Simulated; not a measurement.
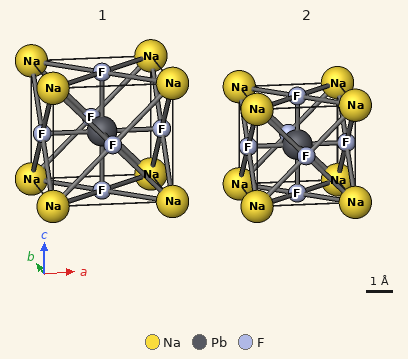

Two geometries of crystalline NaPbF$_{3}$ (built on the cubic perovskite type), drawn at one scale. One is the start of a relaxation, the other its converged end. The picture is a ball-and-stick view of the cell of the calculation, seen slightly off an axis.

The calculation used an electronic-structure code, DFT, PBEsol, plane waves, PAW. (plane-wave cutoff 420 eV; k-point mesh 6 × 6 × 6; occupations fermi dirac; smearing width 0.03 eV; no spin polarisation; cell and atoms relaxed; force threshold 0.01 eV/Å; at most 120 steps)

> Which geometry has the lower energy?

Structure 1 is the relaxed one. No atom moves by more than 0.005 Å relative to the cell. The volume changes by +79.9 %, with a = b = c 3.906 → 4.750 Å (+21.6 %). Near-neighbour distances that change, for instance: F–Na 2.762 → 3.359 Å, F–Pb 1.953 → 2.375 Å. The space group stays Pm-3m (No. 221). The energy falls by 8.220 eV per cell of the calculation in 9 accepted moves (12 points after the start). All forces vanish by symmetry, so only the cell relaxes. The pressure goes from 91.82 to 0.02 GPa. The SCF was repeated 3 times at an unchanged geometry on a basis and grid sized afresh for the cell, which shifted the energy by 0.953 eV per cell of the calculation at most.

Timing: the PBEsol relaxation behind this (5 atoms in its input) took 12 s of wall time on 2 threads of AMD EPYC 7R13 (Zen 3), with a peak memory of 0.55 GiB. Command: `dft run input.yaml --threads 2 --pin off --max-ram 29491MiB --backend cpu --events-out ev --progress --plain --runs-dir out`. The host was shared, and the program was a development build.
